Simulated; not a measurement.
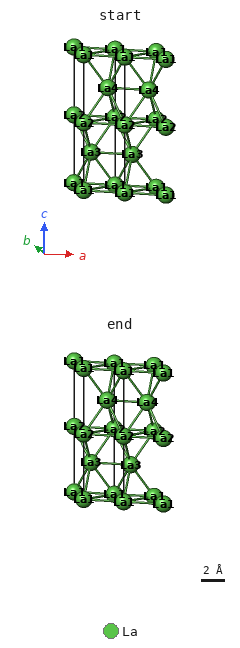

The structure of solid La (built on the dhcp type) before (top) and after (bottom) a relaxation, at one scale.

The picture is a ball-and-stick view of the cell of the calculation, repeated 2 × 1 × 1 with one cell outlined, seen slightly off an axis.

Theory: DFT PBEsol, scalar-relativistic, plane waves, PAW. Set-up: plane-wave cutoff 600 eV; k-point mesh 14 × 14 × 4; occupations gaussian; smearing width 0.05 eV; no spin polarisation; cell and atoms relaxed; force threshold 0.01 eV/Å; at most 60 steps.

> Summarise the run.

The atoms keep their places relative to the cell (all moves are under 0.005 Å). The volume changes by −9.1 %, with a = b 3.770 → 3.658 Å (−3.0 %), c 12.130 → 11.706 Å (−3.5 %). Some distances before and after: La1–La3 3.733 → 3.609 Å, La1–La1 3.770 → 3.658 Å. The space group stays P6_3/mmc (No. 194). After 2 accepted moves (3 points after the start) the energy has fallen by 24.2 meV per atom. All forces vanish by symmetry, so only the cell relaxes. Pressure: −2.20 GPa at the start and 0.06 GPa at the end. The SCF was repeated once at an unchanged geometry on a basis and grid sized afresh for the cell, which shifted the energy by less than 0.05 meV per atom at most. The run took roughly 2.3 core-minutes on a shared host.
